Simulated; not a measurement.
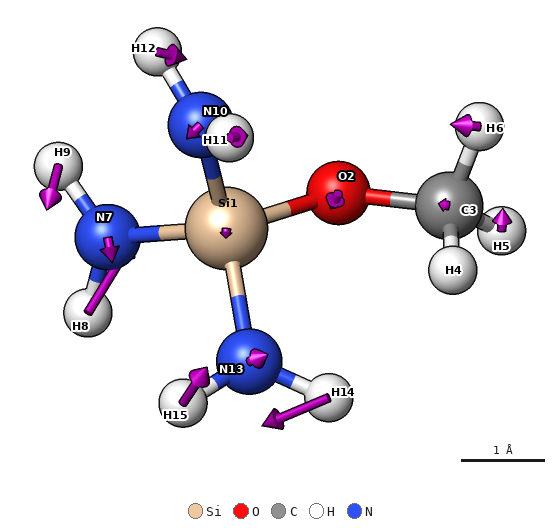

A relaxation of CH9N3OSi. The starting structure is drawn; purple arrows show the displacements, at their true length. The two geometries are superimposed by the best rigid fit.

A ball-and-stick model, seen at a tilt.

The run prepares the start of a later molecular dynamics calculation, from a guessed geometry.

Computed with RKS PBE-D4/STO-3G.

The input:
```yaml
crystal:
  periodic: [false, false, false]
  atoms:
    - { symbol: Si, position_ang: [0.0, 0.0, 0.0] }
    - { symbol: O, position_ang: [0.0, 0.0, 1.68] }
    - { symbol: C, position_ang: [-1.1112, -0.3437, 2.4945] }
    - { symbol: H, position_ang: [-1.814, -0.9775, 1.9143] }
    - { symbol: H, position_ang: [-0.7584, -0.9037, 3.3856] }
    - { symbol: H, position_ang: [-1.6313, 0.5809, 2.8212] }
    - { symbol: "N", position_ang: [1.7163, 0.0, -0.6061] }
    - { symbol: H, position_ang: [2.2145, -0.918, -0.7868] }
    - { symbol: H, position_ang: [2.2175, 0.918, -0.7783] }
    - { symbol: "N", position_ang: [-0.8572, 1.4851, -0.6061] }
    - { symbol: H, position_ang: [-1.8773, 1.43, -0.8888] }
    - { symbol: H, position_ang: [-0.3367, 2.4058, -0.6766] }
    - { symbol: "N", position_ang: [-0.8572, -1.4851, -0.6061] }
    - { symbol: H, position_ang: [-1.3922, -2.1014, 0.0704] }
    - { symbol: H, position_ang: [-0.8219, -1.7344, -1.6357] }
basis:
  gaussian: { orbitals: STO-3G }
hamiltonian:
  xc: pbe
  dispersion: d4
relax:
  f_tol: 0.02
  max_steps: 40
```

Command:
```bash
dft run input.yaml --threads 1 --pin off --max-ram 2048MiB --backend cpu --events-out ev --progress --plain --runs-dir out
```

Which element moves most?

Answer. Hydrogen: up to 1.19 Å, against 0.34 Å for nitrogen.

What happened in the run?

Answer. After 15 accepted moves (18 points after the start) the energy has fallen by 127.4 kJ/mol. The largest force component goes from 2.9 to 0.014 eV/Å. The line search rejected the trial steps at points 12, 13, 17 of the run, counted from 0. The largest move after the best rigid fit is that of H8, 1.19 Å. By element the largest moves are H 1.19 Å, N 0.34 Å, O 0.31 Å, C 0.15 Å, Si 0.13 Å. Near-neighbour distances that change, for instance: Si1–O2 1.680 → 1.734 Å, O2–C3 1.420 → 1.470 Å, Si1–N7 1.820 → 1.783 Å, Si1–N10 1.819 → 1.789 Å. Among the angles between lasting bonds that change: H14–N13–H15 120.0° → 102.3°, H11–N10–H12 120.0° → 102.7°, H8–N7–H9 120.0° → 103.6°. Among other motions, groups turn about O2–C3 by about 20°. The run took 2 min on 1 thread of Arm Neoverse N1, with other jobs on the host, peak memory 0.15 GiB.

Limits of the set-up: STO-3G is a minimal basis, so the numbers are rough.
